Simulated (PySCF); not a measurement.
# Atomic calculation for Ne

Ne, configuration 1s2 2s2 2p6, multiplicity 1. Computed at this level: unrestricted M06-2X, Sapporo-DZP-2012, spin-free X2C-1e, Gaussian nucleus (PySCF).

The input:
```python
from pyscf import gto, scf, dft, mp, cc
import basis_set_exchange as bse
mol = gto.M(atom="Ne 0 0 0", charge=0, spin=0, symmetry="D2h",
            basis=gto.basis.parse(bse.get_basis("Sapporo-DZP-2012", elements=["Ne"], fmt="nwchem", header=False)),
            nucmod="G")
mf = dft.UKS(mol, xc="M062X").sfx2c1e()
mf.irrep_nelec = {'Ag': (2, 2), 'B1u': (1, 1), 'B2u': (1, 1), 'B3u': (1, 1)}
mf.kernel()
```

The script is an equivalent of what the driver set up; the driver started from orbitals of its own, so the log can be shorter than this script's would be, and it computed the properties (radii, ⟨L²⟩, response) afterwards. It also set what the script leaves out: ang = 6. It held the occupations shell by shell, which the script's counts by irreducible representation don't always enforce.

Hardware: 1 thread of Arm Neoverse V2, 23 GiB of memory available, shared host.

Launched within a batch (the task file carries these settings):
```bash
OMP_NUM_THREADS=1 python <driver script> TASK.json OUT
```

Output (extracts):
```
damping factor = 0
level_shift factor = 0
DIIS = <class 'pyscf.scf.diis.CDIIS'>
diis_start_cycle = 1
diis_space = 10
diis_damp = 0
SCF conv_tol = 1e-09
SCF conv_tol_grad = None
number electrons alpha = 5  beta = 5
XC functionals = M062X
    Y. Zhao and D. G. Truhlar.,  Theor. Chem. Acc. 120, 215 (2008)
    Y. Zhao and D. G. Truhlar.,  Theor. Chem. Acc. 120, 215 (2008)
cycle= 1 E= -128.996185699622  delta_E= -0.000492  |g|= 0.00642  |ddm|= 0.02
cycle= 2 E= -128.996190928191  delta_E= -5.23e-06  |g|= 0.00414  |ddm|= 0.00402
cycle= 3 E= -128.996194387094  delta_E= -3.46e-06  |g|= 0.000418  |ddm|= 0.0018
cycle= 4 E= -128.99619442744  delta_E= -4.03e-08  |g|= 1.03e-05  |ddm|= 0.000182
cycle= 5 E= -128.996194427477  delta_E= -3.72e-11  |g|= 1.12e-06  |ddm|= 8.03e-06
converged SCF energy = -128.996194427477  <S^2> = -7.1054274e-15  2S+1 = 1
```

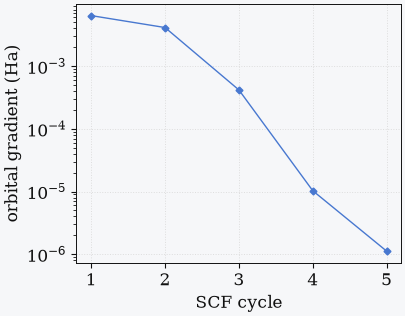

Convergence: orbital gradient against the SCF cycle. The residual falls at every step. It goes from 0.0064 to 1.1×10⁻⁶ in 5 steps.

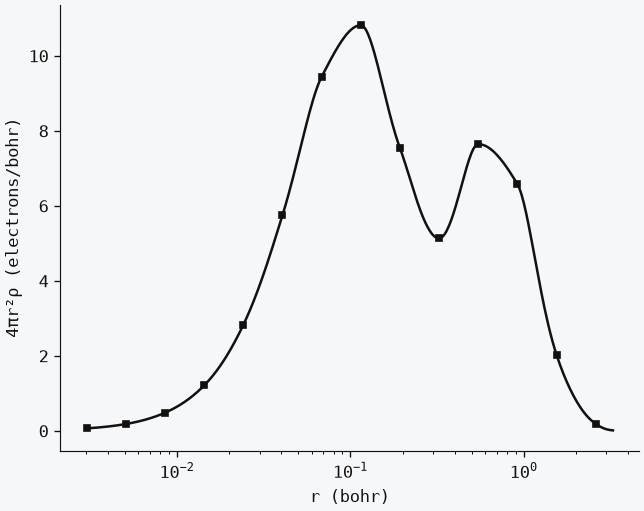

Spherically averaged radial density 4πr²ρ of the mean field; markers are the stored points, which are sparse, and the line is a monotone interpolation between them. The largest stored value is 10.8 electrons/bohr at r = 0.11 bohr. Root-mean-square radii of the shells: 1s 0.183, 2s 0.984, 2p 1.09 bohr.

What the run reported:

```tsv
quantity	value
outcome	converged
total energy	−128.996194 hartree
SCF iterations	5
```

What is odd here:

This input holds a deliberate oddity: angular grid far too coarse. The program ran to the end. The state is spherical (⟨L²⟩ = 0), so a coarse angular grid should matter little or not at all here.

Timing: the PySCF run behind this needed 0.02 s of wall time on one thread of Arm Neoverse V2. The machine was shared, so the time is rough.
